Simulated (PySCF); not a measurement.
# [PdN2]-: relaxation and vibrations of the sextet

Aim: relax [PdN2]- as a sextet from a hand-made linear geometry, check by its vibrations whether the end is a minimum, and collect its spectrum and constants.

Method: PBE, basis Pd def2-SVPD with ECP28, N def2-SVPD, scalar-relativistic core potentials, no spin–orbit coupling, density fitting; program: PySCF 2.14.0.

### Step 1. The system as given

3 atoms, charge -1, spin multiplicity 6.

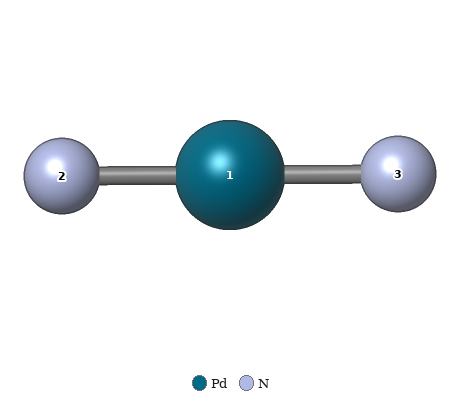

Start geometry, drawn with palladium blue, nitrogen light blue; atoms are numbered from 1 in the order of the file.

Coordinates in bohr (charge -1 multiplicity 6):
```
Pd    0.0000    0.0000    0.0000
N     0.0000    0.0000    3.3448
N     0.0000    0.0000   -3.3448
```

### Step 2. Relaxation: linear start, sextet

The steps below are one call of a driver around PySCF. For each, scf.py gives the equivalent set-up of the SCF; relaxations use the driver's own optimiser. Before each start the driver seeks the lowest SCF state from one or more starting densities and follows internal instabilities, so scf.py alone need not reach the same state.

The program finds D∞h symmetry in the start, which this walk keeps. Threshold on the gradient: 0.0003 Eh/bohr, with a further test on the energy change.

scf.py

```python
from pyscf import gto, scf, dft
mol = gto.M(atom='''
Pd     0.000000     0.000000     0.000000
N      0.000000     0.000000     1.770000
N      0.000000     0.000000    -1.770000''',
    basis={'Pd': 'def2-SVPD', 'N': 'def2-SVPD'},
    ecp={'Pd': 'def2-SVPD'},
    charge=-1, spin=5)
mf = dft.UKS(mol, xc='PBE')
mf.grids.atom_grid = (50, 194)
aux = {'Pd': 'def2-universal-JKFIT', 'N': 'def2-universal-JKFIT'}
mf = mf.density_fit(auxbasis=aux)
mf.kernel()
```

The optimiser's trace:

| step | energy (Eh) | change (kJ/mol) | largest symmetric gradient (Eh/bohr) |
| --- | --- | --- | --- |
| 0 | -236.981691 | 0.00 | 0.07958 |
| 1 | -236.999670 | -47.20 | 0.00893 |
| 2 | -236.999994 | -48.05 | 0.00290 |
| 3 | -237.000032 | -48.16 | 0.00019 |
| 4 | -237.000032 | -48.15 | 0.00000 |

The walk needed 8.4 s of wall time on 4 threads, shared host.

Geometry (Å) and forces (eV/Å) at some steps:

```
step 0
Pd   0.000   0.000   0.000   0.000   0.000   0.000
N    0.000   0.000   1.770   0.000   0.000   4.092
N    0.000   0.000  -1.770   0.000   0.000  -4.092
step 1
Pd   0.000   0.000   0.000   0.000   0.000   0.000
N    0.000   0.000   1.888   0.000   0.000   0.459
N    0.000   0.000  -1.888   0.000   0.000  -0.459
step 2
Pd   0.000   0.000   0.000   0.000   0.000   0.000
N    0.000   0.000   1.903   0.000   0.000   0.149
N    0.000   0.000  -1.903   0.000   0.000  -0.149
step 3
Pd   0.000   0.000   0.000   0.000   0.000   0.000
N    0.000   0.000   1.910   0.000   0.000   0.010
N    0.000   0.000  -1.910   0.000   0.000  -0.010
step 4
Pd   0.000   0.000   0.000   0.000   0.000   0.000
N    0.000   0.000   1.911   0.000   0.000   0.000
N    0.000   0.000  -1.911   0.000   0.000   0.000
```

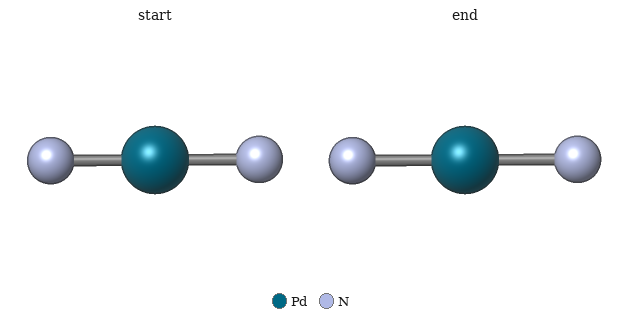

Start and end of the relaxation.

It settles in D∞h symmetry, 48.2 kJ/mol below the start, after 4 steps: Pd–N 1.911 Å (×2); N–Pd–N 180.0°.

### Step 3. Is it a minimum? Harmonic modes

The point is checked on the finer grid, and tightened if its gradient asks for it. The Hessian and the dipole derivatives come from central differences of analytic gradients, with steps of 0.01 bohr.

Changes to scf.py since step 2:

```diff
@@ -3,3 +3,3 @@
-Pd     0.000000     0.000000     0.000000
-N      0.000000     0.000000     1.770000
-N      0.000000     0.000000    -1.770000''',
+Pd    -0.000000     0.000000    -0.000000
+N      0.000000    -0.000000     1.909880
+N     -0.000000     0.000000    -1.909880''',
@@ -10 +10 @@
-mf.grids.atom_grid = (50, 194)
+mf.grids.atom_grid = (75, 302)
```

The driver hands on the density of the step before, so the log starts near convergence.

Log of the central SCF (cycles and frontier levels):

```text
init E= -237.000070855582
[... the frontier-level lines of each cycle are left out ...]
cycle= 1 E= -237.000070854771  delta_E= 8.11e-10  |g|= 4.24e-05  |ddm|= 5.53e-05
cycle= 2 E= -237.000070837778  delta_E= 1.7e-08  |g|= 0.000193  |ddm|= 0.000222
cycle= 3 E= -237.000070855635  delta_E= -1.79e-08  |g|= 2.95e-06  |ddm|= 0.000177
cycle= 4 E= -237.000070855642  delta_E= -7.67e-12  |g|= 1.49e-06  |ddm|= 1.96e-05
Extra cycle  E= -237.000070855634  delta_E= 8.64e-12  |g|= 6.1e-06  |ddm|= 1.98e-05
converged SCF energy = -237.000070855634  <S^2> = 8.7809716  2S+1 = 6.010315
```

The whole step took 47 s.

Geometry: D∞h; Pd–N 1.910 Å (×2); N–Pd–N 180.0°.

Wavenumbers (cm⁻¹): 1277i, 142, 418, 609. These are not to be trusted: the point is only loosely found or the SCF state changes between the displacements.

### Step 4. Following the imaginary mode

The atoms are moved a little along the softest imaginary mode and relaxed again.

The program finds C2v symmetry in the start, which this walk keeps. Threshold on the gradient: 0.0003 Eh/bohr, with a further test on the energy change.

Changes to scf.py since step 3:

```diff
@@ -3,3 +3,3 @@
-Pd    -0.000000     0.000000    -0.000000
-N      0.000000    -0.000000     1.909880
-N     -0.000000     0.000000    -1.909880''',
+Pd     0.031734     0.000000     0.000000
+N     -0.120000     0.000000     1.909880
+N     -0.120000    -0.000000    -1.909880''',
@@ -10 +10 @@
-mf.grids.atom_grid = (75, 302)
+mf.grids.atom_grid = (50, 194)
```

Energy and gradient, step by step:

| step | energy (Eh) | change (kJ/mol) | largest symmetric gradient (Eh/bohr) |
| --- | --- | --- | --- |
| 0 | -237.003997 | 0.00 | 0.01610 |
| 1 | -237.007932 | -10.33 | 0.01475 |
| 2 | -237.012194 | -21.52 | 0.01979 |
| 3 | -237.013780 | -25.68 | 0.01067 |
| 4 | -237.014890 | -28.60 | 0.00615 |
| 5 | -237.016196 | -32.03 | 0.00063 |
| 6 | -237.016227 | -32.11 | 0.00021 |
| 7 | -237.016231 | -32.12 | 0.00002 |

The walk took 15 s.

Geometry (Å) and forces (eV/Å) at some steps:

```
step 0
Pd   0.032   0.000   0.000   0.828   0.000   0.000
N   -0.120   0.000   1.910  -0.414   0.000   0.349
N   -0.120   0.000  -1.910  -0.414   0.000  -0.349
step 1
Pd   0.118   0.000   0.000   0.758   0.000   0.003
N   -0.163   0.000   1.915  -0.379   0.000   0.058
N   -0.163   0.000  -1.915  -0.379   0.000  -0.061
step 4
Pd   0.340   0.000   0.000   0.162   0.000   0.000
N   -0.274   0.000   1.860  -0.081   0.000  -0.316
N   -0.274   0.000  -1.860  -0.081   0.000   0.316
step 7
Pd   0.449   0.000   0.000   0.001   0.000   0.000
N   -0.329   0.000   1.779   0.000   0.000  -0.001
N   -0.329   0.000  -1.779   0.000   0.000   0.001
```

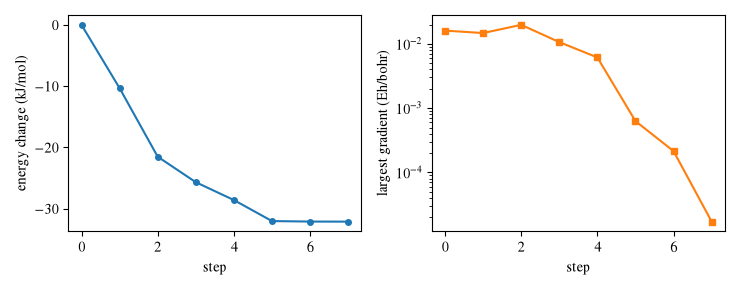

Energy and largest gradient along the walk.

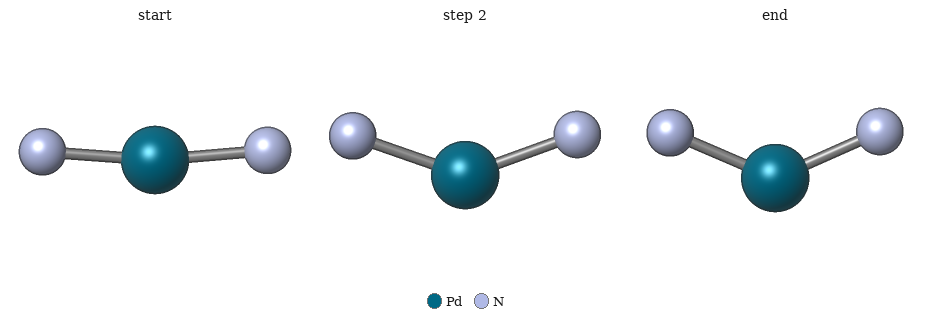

The geometry along the walk, at one scale.

It settles in C2v symmetry, 32.1 kJ/mol below the start, after 7 steps: Pd–N 1.942 Å (×2); N–Pd–N 132.7°.

### Step 5. Vibrations and properties at this point

As before: finer grid, then central differences.

Changes to scf.py since step 4:

```diff
@@ -3,3 +3,3 @@
-Pd     0.031734     0.000000     0.000000
-N     -0.120000     0.000000     1.909880
-N     -0.120000    -0.000000    -1.909880''',
+Pd     0.170911     0.000000    -0.000000
+N     -0.619491     0.000000     1.774187
+N     -0.619491    -0.000000    -1.774187''',
@@ -10 +10 @@
-mf.grids.atom_grid = (50, 194)
+mf.grids.atom_grid = (75, 302)
```

Log of the central SCF (cycles and frontier levels):

```text
init E= -237.016178108592
[... the frontier-level lines of each cycle are left out ...]
cycle= 1 E= -237.016178093303  delta_E= 1.53e-08  |g|= 0.000178  |ddm|= 0.000275
cycle= 2 E= -237.016177616884  delta_E= 4.76e-07  |g|= 0.000977  |ddm|= 0.00132
cycle= 3 E= -237.016178105432  delta_E= -4.89e-07  |g|= 8.25e-05  |ddm|= 0.00113
cycle= 4 E= -237.016178109185  delta_E= -3.75e-09  |g|= 2.29e-05  |ddm|= 0.000141
cycle= 5 E= -237.016178109487  delta_E= -3.03e-10  |g|= 9.93e-08  |ddm|= 3.14e-05
cycle= 6 E= -237.016178109487  delta_E= 2.27e-13  |g|= 5.05e-08  |ddm|= 2.21e-07
Extra cycle  E= -237.016178109486  delta_E= 1.02e-12  |g|= 1.39e-07  |ddm|= 2.13e-07
converged SCF energy = -237.016178109486  <S^2> = 8.7760569  2S+1 = 6.0086793
```

The whole step took 30 s.

Geometry: C2v; Pd–N 1.942 Å (×2); N–Pd–N 132.0°.

Harmonic modes (main isotopes):

| symmetry | ω (cm⁻¹) | IR (km/mol) |
| --- | --- | --- |
| a1 | 136 | 6.4 |
| b2 | 233 | 15.6 |
| a1 | 566 | 5.0 |

All wavenumbers are real: a minimum.

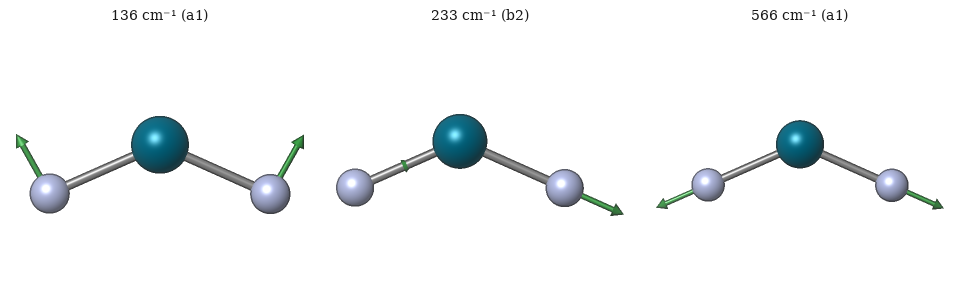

Displacements of 3 of the modes, as arrows (one member where a mode is degenerate).

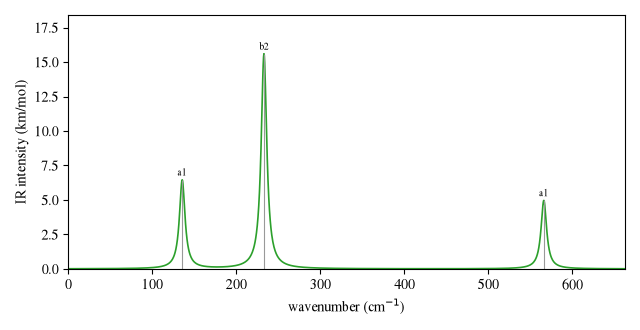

The harmonic infrared spectrum (widths in cm⁻¹). Lines are broadened to a width of 8 cm⁻¹ (Lorentzian).

Properties at this point:

```
Dipole moment about the centre of mass                          : 1.96 D
Highest occupied level                                          : 1.38 eV
Lowest empty level                                              : 1.24 eV
Rotational constants                                            : 1.218, 0.1912, 0.1653 cm⁻¹
Zero-point energy                                               : 5.6 kJ/mol
Principal polarisabilities                                      : 63.0, 69.1, 103.0 bohr³
Principal traceless quadrupole moments about the centre of mass : -13.56, 6.24, 7.32 D Å
Entropy at 298.15 K and 1 bar (electronic part: spin only)      : 298.2 J/(mol K)
Heat capacity Cp at 298.15 K                                    : 53.4 J/(mol K)
Enthalpy at 298.15 K above 0 K                                  : 13.48 kJ/mol
Rotational symmetry number                                      : 2
Spin squared ⟨S²⟩                                               : 8.776
```

Charges (e) and bond orders:

```
atom  Mulliken  Löwdin  polar tensor  spin (Mulliken)  Mayer order to Pd1
 Pd1     -0.42   -0.43         -0.23             1.01                   –
N2,3     -0.29   -0.29         -0.38             2.00                1.37
```

Mulliken populations on Pd1 (outside its core potential): s 3.07, p 6.43, d 8.91, f 0.00.

### Step 6. Outcome

| quantity | value |
| --- | --- |
| minimum | sextet, C2v |
| geometry | Pd–N 1.942 Å (×2); N–Pd–N 132.0° |
| wavenumbers (cm⁻¹) | 136 (a1), 233 (b2), 566 (a1) |
| dipole moment (centre of mass) | 1.96 D |
| highest occupied, lowest empty level (either spin) | 1.38, 1.24 eV |
| polar-tensor charge of Pd1 | -0.23 e |
| zero-point energy | 5.6 kJ/mol |
| entropy at 298.15 K | 298.2 J/(mol K) |
| ⟨S²⟩ | 8.776 |

In words: From D∞h at the start the molecule goes to a C2v minimum. An empty level of one spin lies below a filled level of the other, which hints that a lower spin is more stable. The strongest infrared band lies at 233 cm⁻¹ (b2, stretch). Other starts or spin states, not run here, may lie lower. The highest occupied level lies above zero: either self-interaction error lifts it or the extra electron is not bound, and the basis holds it in place. Open d and f shells are described by one determinant, and the ground state may have another occupation or spin.

The search up to here needed 2 min of wall time on 4 threads, shared host.
